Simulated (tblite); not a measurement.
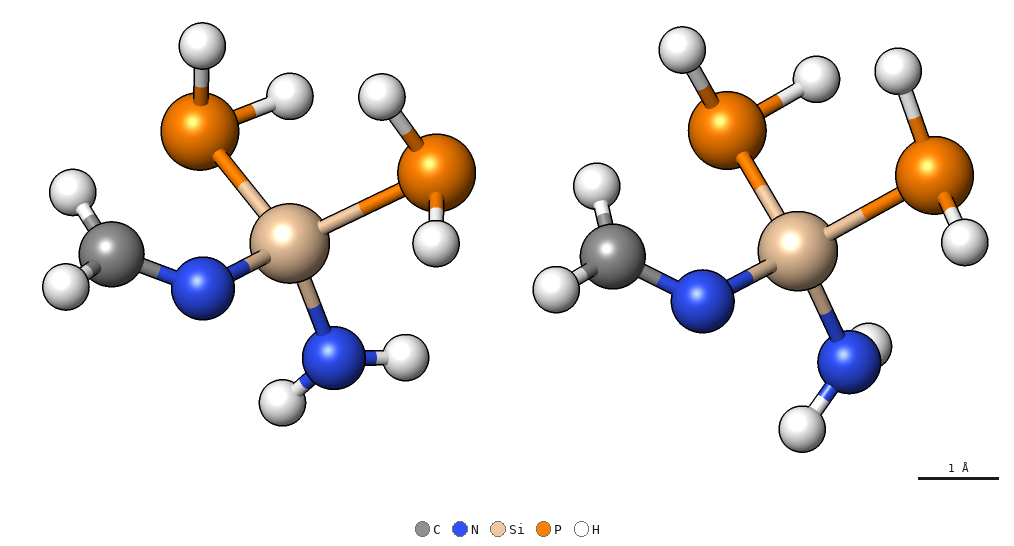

Two geometries of CH8N2P2Si, drawn at one scale. One is the start of a relaxation, the other its converged end. Style: ball-and-stick. Shown at a tilt.

Level of theory: GFN2-xTB geometry optimisation, gas phase (tblite 0.8.0). 

> Which geometry has the lower energy?

The left one is the relaxed one. The largest move after the best rigid fit is that of an H atom, 0.84 Å. By element the largest moves are H 0.84 Å, P 0.28 Å, N 0.19 Å, Si 0.11 Å, C 0.10 Å. Near-neighbour distances that change, for instance: H–P 1.464 → 1.382 Å, P–Si 2.207 → 2.285 Å, H–P 1.442 → 1.385 Å, N–Si 1.789 → 1.741 Å. Among the angles between lasting bonds that change: H–P–H 113.4° → 92.5°, Si–P–H 107.8° → 93.5°, H–P–H 105.5° → 91.9°. Among other motions, groups turn about N–Si by about 55°. Over 114 geometry steps the energy falls by 1.178 eV.

Timing: the GFN2-xTB geometry optimisation behind this (14 atoms in its input) took 0.83 s on one thread of Arm Neoverse V1, with a peak memory of 0.18 GiB. The host was shared with other jobs, which can slow a run.
